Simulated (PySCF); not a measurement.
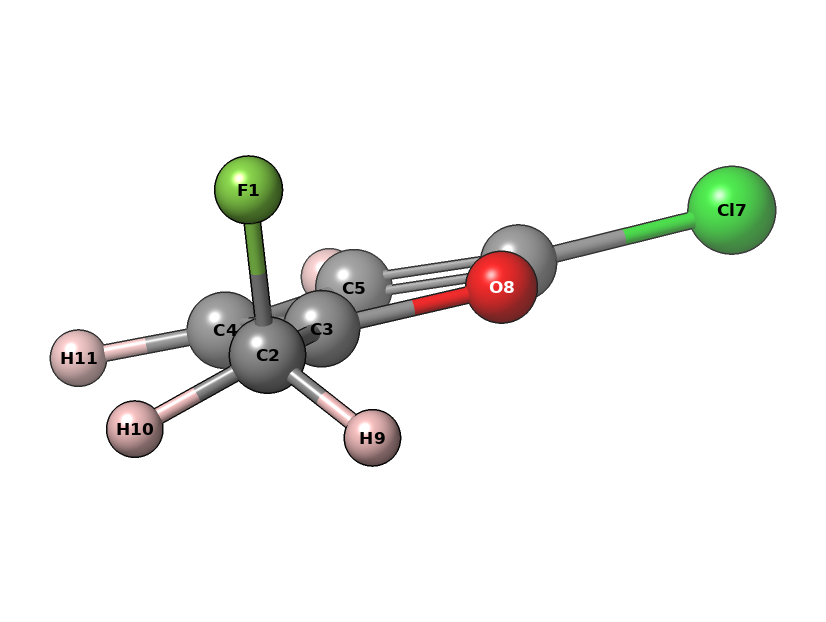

C3 lies behind C2. The molecule seen a little off the C2–C3 bond, C2 in front. Distant atoms are faded towards the background colour. The computed structure is the end point of a PBE0-D3(BJ)/def2-SVP optimisation. No frequency run is at hand to confirm it as a minimum.

Question: What is the torsion angle F1–C2–C3–O8? The sign is positive where the front bond must turn clockwise to cover the back bond.

Answer: 77°, synclinal (gauche).

Run time: the PBE0-D3(BJ)/def2-SVP geometry optimisation behind this (12 atoms in its input) needed 2.1 min on one thread of Arm Neoverse N1, with a peak memory of 0.52 GiB. The host was shared with other jobs.
